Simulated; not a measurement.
# C₂F₃Si (charge +1): geometry relaxation

System: C₂F₃Si, charge +1.
Method: HF/STO-3G, UHF.

The geometry was optimised with HF/STO-3G. Figures and captions count atoms from 1; the log counts them from 0 in places.

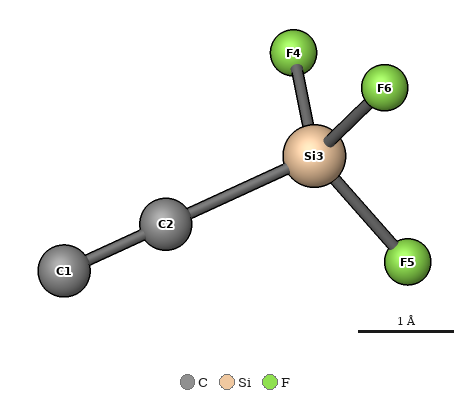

Figure 1. The structure as given in the input (ball-and-stick view, seen at a tilt; atoms are numbered from 1 in the order of the input). Bond lengths as drawn: C–C 1.23 Å, C–Si 1.80 Å and F–Si 1.59 Å.

**Input file**
```yaml
basis:
  gaussian:
    orbitals: STO-3G
crystal:
  periodic: [false, false, false]
  atoms:
    - {symbol: C, position_ang: [-0.335013, -2.394306, 0.713225]}
    - {symbol: C, position_ang: [-0.167554, -1.227107, 0.360210]}
    - {symbol: Si, position_ang: [0.077270, 0.479077, -0.155821]}
    - {symbol: F, position_ang: [-1.021624, 0.923301, -1.219804]}
    - {symbol: F, position_ang: [1.507900, 0.679193, -0.826800]}
    - {symbol: F, position_ang: [-0.018980, 1.475842, 1.082790]}
total_charge: 1
magnetization:
  spin_polarized: true
hamiltonian:
  xc: hf
relax: {}
```

Launched with:
```bash
dft run run.yaml --threads 1 --pin off --max-ram 3480MiB --events-out events.jsonl --progress --plain --runs-dir runs
```

**Log**
```
The last accepted step is kept in runs//last_step.txt (removed where the run ends without a failure and the disk answers)
Functional definition: HF
  name "HF"
  exchange = exact_x
  correlation = 0
495 factors; integrals over basis functions are off by at most 7.8e-6 eV
mean field evaluation 1: about -17788.2154 eV, gradient 2.8e1 eV
mean field evaluation 2: about -17788.2457 eV, gradient 2.8e1 eV
mean field evaluation 4: about -17794.8404 eV, gradient 1.1e1 eV
mean field evaluation 8: about -17795.7889 eV, gradient 2.2e-1 eV
mean field evaluation 16: about -17795.7845 eV, gradient 1.3e-3 eV
mean field evaluation 32: about -17799.0389 eV, gradient 2.2e-5 eV
mean field evaluation 64: about -17799.0389 eV, gradient 2.3e-5 eV
mean field evaluation 96: about -17799.2956 eV, gradient 2.9e-2 eV
mean field evaluation 128: about -17799.1735 eV, gradient 1.1e0 eV
mean field evaluation 160: about -17797.8078 eV, gradient 2.8e0 eV
mean field evaluation 192: about -17799.0380 eV, gradient 2.9e-1 eV
mean field evaluation 224: about -17797.6317 eV, gradient 4.3e-1 eV
mean field evaluation 256: about -17796.9334 eV, gradient 1.5e0 eV
mean field evaluation 288: about -17798.2379 eV, gradient 2.2e0 eV
mean field evaluation 320: about -17798.1959 eV, gradient 2.2e-1 eV
mean field evaluation 352: about -17798.3290 eV, gradient 2.9e0 eV
mean field evaluation 384: about -17795.6583 eV, gradient 8.2e0 eV
mean field evaluation 416: about -17797.4651 eV, gradient 5.9e-1 eV
mean field evaluation 448: about -17797.4182 eV, gradient 6.9e-1 eV
mean field evaluation 480: about -17799.2526 eV, gradient 9.2e-2 eV
mean field evaluation 512: about -17799.2473 eV, gradient 5.9e-1 eV
mean field evaluation 544: about -17799.0187 eV, gradient 9.0e-1 eV
mean field evaluation 576: about -17799.0409 eV, gradient 1.5e-1 eV
mean field evaluation 608: about -17794.2803 eV, gradient 1.1e1 eV
mean field evaluation 640: about -17797.2392 eV, gradient 5.1e0 eV
mean field evaluation 672: about -17799.0407 eV, gradient 7.2e-1 eV
mean field evaluation 704: about -17795.0926 eV, gradient 8.1e0 eV
mean field evaluation 736: about -17796.1376 eV, gradient 2.3e0 eV
mean field evaluation 768: about -17799.3066 eV, gradient 1.3e-2 eV
mean field evaluation 800: about -17799.0389 eV, gradient 1.1e-2 eV
mean field -17799.29290942 eV, -654.1119496273 hartree, gradient 5.6e-6 eV, S^2 1.666951; 11 other end points of the search recorded, 0 dependent functions left out
the calculation of the forces begins
reference -17799.29290942 eV, -654.1119496273 hartree; 26, 26 occupied and 8, 8 virtual orbitals, 495 factors
relax step   1: F+E_penalty+E_count = -17799.29290942 eV  Δ(F+E_penalty+E_count) = +0.000e0 eV  max|allowed force component| = 7.707e0 eV/Å  Δτ_max = 0.0000 Å  (1746 SCF iters, accepted)
these checks for a lower state are left out or cut short: starts, cluster_reference, orbital_swaps, neighbouring_geometries, increment
495 factors; integrals over basis functions are off by at most 1.1e-5 eV
mean field evaluation 832: about -17799.8530 eV, gradient 4.7e0 eV
mean field -17800.19674205 eV, -654.1451648638 hartree, gradient 5.6e-6 eV, S^2 1.679331; 1 other end points of the search recorded, 0 dependent functions left out
[... from here on the field's lines of each further geometry are left out, up to the last ...]
relax step   2: F+E_penalty+E_count = -17800.19674205 eV  Δ(F+E_penalty+E_count) = -9.038e-1 eV  max|allowed force component| = 5.015e0 eV/Å  Δτ_max = 0.1051 Å  (120 SCF iters, accepted)
relax step   3: F+E_penalty+E_count = -17800.89199594 eV  Δ(F+E_penalty+E_count) = -6.953e-1 eV  max|allowed force component| = 9.963e-1 eV/Å  Δτ_max = 0.1948 Å  (80 SCF iters, accepted)
relax step   4: F+E_penalty+E_count = -17800.97576020 eV  Δ(F+E_penalty+E_count) = -8.376e-2 eV  max|allowed force component| = 3.472e-1 eV/Å  Δτ_max = 0.1287 Å  (58 SCF iters, accepted)
relax step   5: F+E_penalty+E_count = -17800.98200052 eV  Δ(F+E_penalty+E_count) = -6.240e-3 eV  max|allowed force component| = 1.237e-1 eV/Å  Δτ_max = 0.0295 Å  (59 SCF iters, accepted)
relax step   6: F+E_penalty+E_count = -17800.98354593 eV  Δ(F+E_penalty+E_count) = -1.545e-3 eV  max|allowed force component| = 4.532e-2 eV/Å  Δτ_max = 0.0220 Å  (53 SCF iters, accepted)
relax step   7: F+E_penalty+E_count = -17800.98359994 eV  Δ(F+E_penalty+E_count) = -5.401e-5 eV  max|allowed force component| = 1.662e-2 eV/Å  Δτ_max = 0.0026 Å  (51 SCF iters, accepted)
relax step   8: F+E_penalty+E_count = -17800.98361715 eV  Δ(F+E_penalty+E_count) = -1.721e-5 eV  max|allowed force component| = 1.302e-2 eV/Å  Δτ_max = 0.0010 Å  (85 SCF iters, accepted)
the calculation of the forces begins
reference -17800.98362442 eV, -654.1740822573 hartree; 26, 26 occupied and 8, 8 virtual orbitals, 495 factors
relax step   9: F+E_penalty+E_count = -17800.98362442 eV  Δ(F+E_penalty+E_count) = -7.273e-6 eV  max|allowed force component| = 4.779e-3 eV/Å  Δτ_max = 0.0010 Å  (87 SCF iters, accepted)
495 factors; integrals over basis functions are off by at most 1.1e-5 eV
mean field evaluation 960: about -17793.8246 eV, gradient 1.3e0 eV
mean field evaluation 992: about -17786.4676 eV, gradient 2.7e1 eV
mean field evaluation 1024: about -17800.9836 eV, gradient 1.1e-4 eV
mean field evaluation 1056: about -17799.7782 eV, gradient 1.3e-1 eV
mean field evaluation 1088: about -17800.1584 eV, gradient 1.7e0 eV
mean field evaluation 1120: about -17799.9173 eV, gradient 1.4e0 eV
mean field evaluation 1152: about -17798.6861 eV, gradient 1.6e0 eV
mean field evaluation 1184: about -17794.5890 eV, gradient 2.4e0 eV
mean field evaluation 1216: about -17794.1132 eV, gradient 8.9e0 eV
mean field evaluation 1248: about -17794.3651 eV, gradient 1.1e-1 eV
```

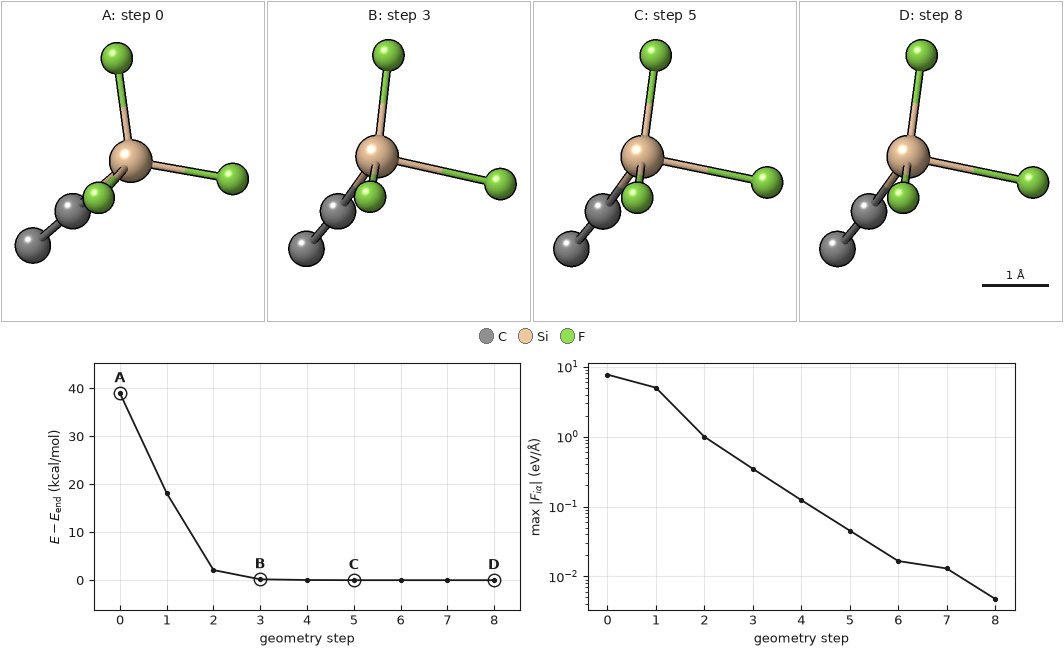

Figure 2. Frames of the relaxation (ball-and-stick view, seen at a tilt) above the curves, on which the letters mark them (the first geometry is step 0 here and step 1 in the log).

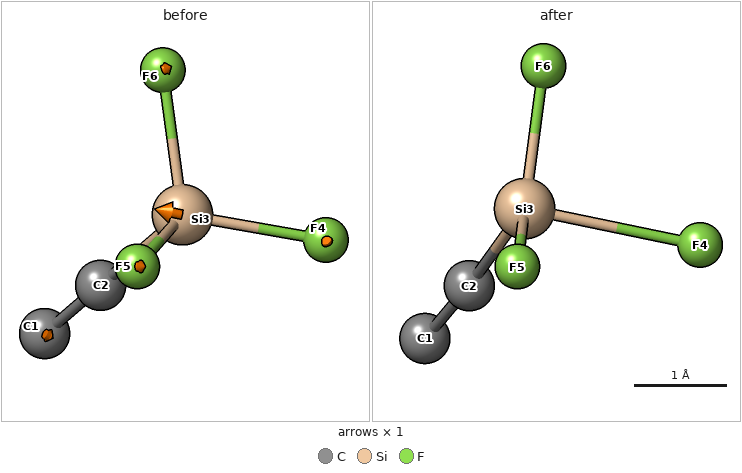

Figure 3. Before (left) and after (right) the relaxation, at one scale (ball-and-stick view, seen at a tilt). The orange arrows give the displacements, at true length. Over 8 geometry steps the energy falls by 39.0 kcal/mol. The largest force component goes from 7.7 to 0.0048 eV/Å. Si3 moves most after the best rigid fit: 0.32 Å. Largest moves by element: Si 0.32 Å, C 0.13 Å, F 0.12 Å. Among the contacts that change: Si3–F4 1.593 → 1.968 Å, C2–Si3 1.799 → 1.749 Å, Si3–F5 1.593 → 1.570 Å, C1–C2 1.231 → 1.237 Å. Among the angles that change: F4–Si3–F5 107.7° → 94.2°, C2–Si3–F4 111.2° → 98.4°, C2–Si3–F5 111.2° → 121.8°. (Atoms are counted from 1 in the order of the input.)

```
mean field -17800.98362442 eV, -654.1740822573 hartree, gradient 8.3e-6 eV, S^2 1.666372; 8 other end points of the search recorded, 0 dependent functions left out
the calculation of the forces begins
reference -17800.98362442 eV, -654.1740822573 hartree; 26, 26 occupied and 8, 8 virtual orbitals, 495 factors
Total energy: -17800.98362442 eV, -654.1740822573 hartree
Atom 0 at    -0.435153    -2.421642     0.644568 Å, force     0.000103    -0.000875     0.000443 eV/Å
Atom 1 at    -0.155109    -1.247019     0.378457 Å, force    -0.000137     0.002638    -0.001177 eV/Å
Atom 2 at     0.308733     0.409131     0.058436 Å, force    -0.002674    -0.000927    -0.002130 eV/Å
Atom 3 at    -1.094046     0.853867    -1.248746 Å, force     0.004779    -0.000841     0.004178 eV/Å
Atom 4 at     1.488615     0.763960    -0.914748 Å, force    -0.001896     0.000371     0.000377 eV/Å
Atom 5 at    -0.071041     1.577702     1.035833 Å, force    -0.000175    -0.000366    -0.001691 eV/Å
Dipole moment:    -0.231135    -0.226848    -0.090167 e Å
```

**Trajectory as extended XYZ (Å, eV, eV/Å), 9 frames, from step=1 to step=9**
```
6
Properties=species:S:1:pos:R:3:forces:R:3 step=1 energy=-17799.29291
C    -0.3350   -2.3943    0.7132    0.0108  -0.4483   0.1957
C    -0.1676   -1.2271    0.3602   -0.7730   1.1853  -1.1126
Si    0.0773    0.4791   -0.1558    7.7066  -3.4005   7.5807
F    -1.0216    0.9233   -1.2198   -5.5381   2.0869  -5.2988
F     1.5079    0.6792   -0.8268   -0.7512   0.3134  -0.6224
F    -0.0190    1.4758    1.0828   -0.6551   0.2632  -0.7426
6
Properties=species:S:1:pos:R:3:forces:R:3 step=2 energy=-17800.19674
C    -0.3920   -2.4085    0.6736    0.0723   0.1032   0.0148
C    -0.1774   -1.2326    0.3546   -0.4324   0.5436  -0.5726
Si    0.1549    0.4627   -0.0869    5.0153  -1.6088   4.6813
F    -1.0479    0.8403   -1.2062   -3.3445   1.0880  -3.1281
F     1.5243    0.7343   -0.8562   -0.8864   0.0575  -0.2086
F    -0.0198    1.5399    1.0749   -0.4242  -0.1836  -0.7867
6
Properties=species:S:1:pos:R:3:forces:R:3 step=3 energy=-17800.89200
C    -0.4759   -2.3949    0.6008    0.0707   0.2172  -0.0341
C    -0.1825   -1.2189    0.3449    0.0840  -0.2674   0.1787
Si    0.3013    0.4400    0.0396    0.9963  -0.0493   0.8172
F    -1.0865    0.7040   -1.1801   -0.7517   0.4633  -0.7943
F     1.5209    0.7970   -0.8988   -0.3432  -0.1071   0.0957
F    -0.0353    1.6089    1.0474   -0.0562  -0.2568  -0.2632
6
Properties=species:S:1:pos:R:3:forces:R:3 step=4 energy=-17800.97576
C    -0.4415   -2.4097    0.6345   -0.0295  -0.1250   0.0285
C    -0.1626   -1.2370    0.3683    0.0445   0.1387  -0.0223
Si    0.3037    0.4203    0.0498    0.0100  -0.3472   0.1529
F    -1.1118    0.8120   -1.2454    0.0090   0.0989  -0.0341
F     1.5009    0.7714   -0.8944    0.1135   0.0492  -0.2257
F    -0.0468    1.5789    1.0412   -0.1475   0.1853   0.1007
6
Properties=species:S:1:pos:R:3:forces:R:3 step=5 energy=-17800.98200
C    -0.4445   -2.4195    0.6362   -0.0176  -0.0690   0.0147
C    -0.1568   -1.2462    0.3767    0.0679   0.0692   0.0254
Si    0.3195    0.4086    0.0673   -0.1237   0.0156  -0.1054
F    -1.0945    0.8355   -1.2414    0.0229   0.0152   0.0119
F     1.4874    0.7728   -0.9157    0.0448  -0.0257   0.0023
F    -0.0690    1.5848    1.0308    0.0058  -0.0053   0.0511
6
Properties=species:S:1:pos:R:3:forces:R:3 step=6 energy=-17800.98355
C    -0.4345   -2.4223    0.6453   -0.0103  -0.0453   0.0107
C    -0.1549   -1.2482    0.3791    0.0032   0.0402  -0.0142
Si    0.3074    0.4077    0.0579    0.0117   0.0165   0.0025
F    -1.0937    0.8560   -1.2493    0.0001  -0.0055   0.0024
F     1.4876    0.7651   -0.9134    0.0092  -0.0089  -0.0151
F    -0.0697    1.5776    1.0342   -0.0139   0.0031   0.0138
6
Properties=species:S:1:pos:R:3:forces:R:3 step=7 energy=-17800.98360
C    -0.4355   -2.4221    0.6444   -0.0034  -0.0166   0.0042
C    -0.1552   -1.2477    0.3787    0.0021   0.0154  -0.0048
Si    0.3083    0.4084    0.0584    0.0086   0.0163   0.0000
F    -1.0937    0.8536   -1.2484   -0.0008  -0.0009  -0.0003
F     1.4881    0.7654   -0.9140    0.0009  -0.0093  -0.0048
F    -0.0700    1.5783    1.0346   -0.0074  -0.0049   0.0056
6
Properties=species:S:1:pos:R:3:forces:R:3 step=8 energy=-17800.98362
C    -0.4347   -2.4220    0.6451   -0.0031  -0.0114   0.0023
C    -0.1557   -1.2474    0.3781    0.0036   0.0130  -0.0026
Si    0.3084    0.4086    0.0584   -0.0010   0.0003  -0.0008
F    -1.0936    0.8543   -1.2485   -0.0003  -0.0008   0.0001
F     1.4881    0.7646   -0.9142    0.0062  -0.0035  -0.0068
F    -0.0705    1.5778    1.0350   -0.0055   0.0025   0.0077
6
Properties=species:S:1:pos:R:3:forces:R:3 step=9 energy=-17800.98362
C    -0.4352   -2.4216    0.6446    0.0001  -0.0009   0.0004
C    -0.1551   -1.2470    0.3785   -0.0001   0.0026  -0.0012
Si    0.3087    0.4091    0.0584   -0.0027  -0.0009  -0.0021
F    -1.0940    0.8539   -1.2487    0.0048  -0.0008   0.0042
F     1.4886    0.7640   -0.9147   -0.0019   0.0004   0.0004
F    -0.0710    1.5777    1.0358   -0.0002  -0.0004  -0.0017
```

**Results in brief**

| quantity | value |
| --- | --- |
| outcome | converged |
| total energy | −654.174082 hartree |
| basis functions | 34 |
| largest force | 0.006 eV/Å |
| ⟨S²⟩ | 1.666 |
| SCF solution under orbital rotations | stable |
| hardware | 1 thread of AMD EPYC (Zen 5), 16 GiB of memory available, shared host |
| wall time | 11 s |
| peak memory | 0.14 GiB |

**Remarks**

⟨S²⟩ is 1.67 against 0.00 for a pure state: the solution is spin-contaminated.
